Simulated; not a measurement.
BeZn5Se6

Input file:

```
crystal:
  lattice:
    - [3.9774399, 0.0, 0.0]
    - [0.0, 3.9774399, 0.0]
    - [0.0, 0.0, 17.0262316]
  atoms:
    - { symbol: Be, position: [0.5, 0.5, 0.5] }
    - { symbol: Zn, position: [0.0, 0.0, 0.656241] }
    - { symbol: Zn, position: [0.5, 0.5, 0.828095] }
    - { symbol: Zn, position: [0.0, 0.0, 0.0] }
    - { symbol: Zn, position: [0.5, 0.5, 0.171905] }
    - { symbol: Zn, position: [0.0, 0.0, 0.343759] }
    - { symbol: Se, position: [0.5, 0.0, 0.742147] }
    - { symbol: Se, position: [0.0, 0.5, 0.914043] }
    - { symbol: Se, position: [0.5, 0.0, 0.085957] }
    - { symbol: Se, position: [0.0, 0.5, 0.257853] }
    - { symbol: Se, position: [0.5, 0.0, 0.430425] }
    - { symbol: Se, position: [0.0, 0.5, 0.569575] }
basis:
  ecutwfc: 420
kpoints:
  mp_grid: { grid: [8, 8, 2] }
hamiltonian:
  xc: pbe
scf:
  occupations: { method: fixed }
output:
  forces: true
  stress: true
  eigenvalues: true
  write_density: true
  write_potential: true
  elf: true
  volumetric_format: npy
relax:
  adjacent_minimum: "off"
  f_tol: 0.001
  max_steps: 60
  cell: { stress_tol: 0.01 }
```

Launched as:

```sh
dft run input.yaml --threads 4 --pin off --max-ram 8192MiB --backend cpu --events-out ev --progress --plain --runs-dir out
```

Below, planes, directions and counts refer to the conventional cell (a = 3.98 Å, b = 3.98 Å, c = 17.03 Å, α = 90.00°, β = 90.00°, γ = 90.00°).

Space group P-4m2; a structure generated by program, which may or may not match a known phase.

These are results of DFT PBE, scalar-relativistic, plane waves, PAW, not measurements.

Core electrons are frozen (PAW), and the valence fields are smoothed inside the atomic spheres.

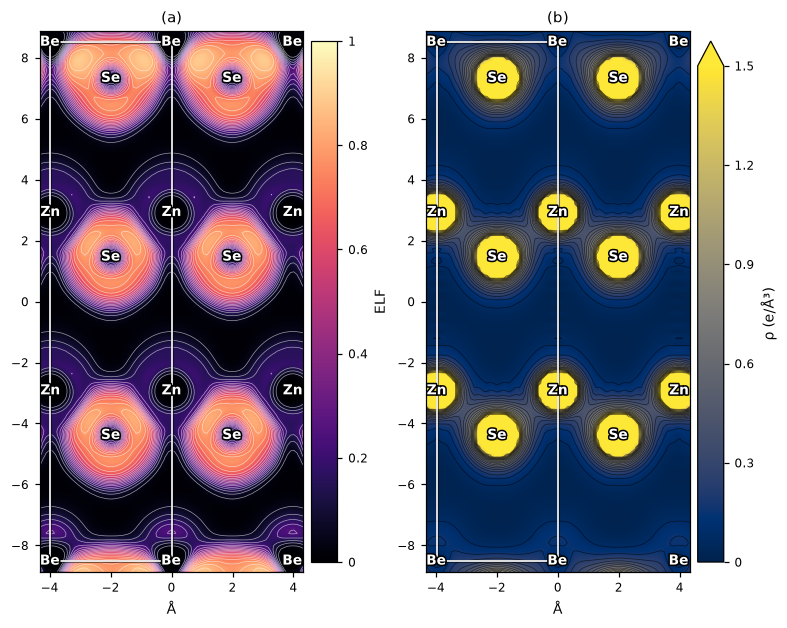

Figure 1. (a) electron localisation function; (b) valence charge density (pseudo) on the (100) plane of the conventional cell.

Q: Interpret the plot.

A: Atoms in the plane: Be, Zn and Se.
Be–Se (2.32 Å): the density is about 0.52 e/Å³ at the midpoint; the ELF peaks at about 0.90 between the atoms, as expected for a shared but strongly polarised pair.
Zn–Se (2.47 Å): ρ is about 0.45 e/Å³ halfway; the ELF is about 0.60 at the midpoint.
The density dies away to nearly zero in the voids.

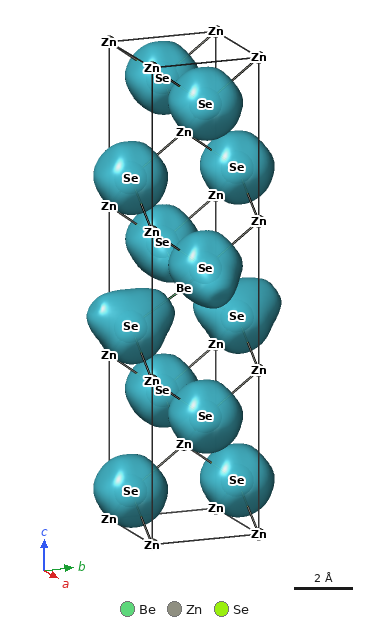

Figure 2. Isosurface of the ELF at 0.65 (cyan), seen slightly off an axis. Only the valence region is drawn (cores and ρ < 0.01 e/Å³ removed). Sticks mark near contacts.

Q: Where are the electrons localised?

A: At this value the surface marks out six regions wrapped around Se (the valence shell of each), counted in one cell of 12 atoms. Regions shared between cells count once.

Q: Metal or insulator at this level of theory?

A: It is gapped, with a Kohn–Sham gap of 1.4 eV on the k-point mesh, an upper bound to the gap of this method.

The PBE cell relaxation behind this (12 atoms in its input) took 45 s of wall time on 4 threads of Intel Xeon 6975P-C (Granite Rapids), with a peak memory of 1.3 GiB. The host was shared with other jobs. The program was a development build.
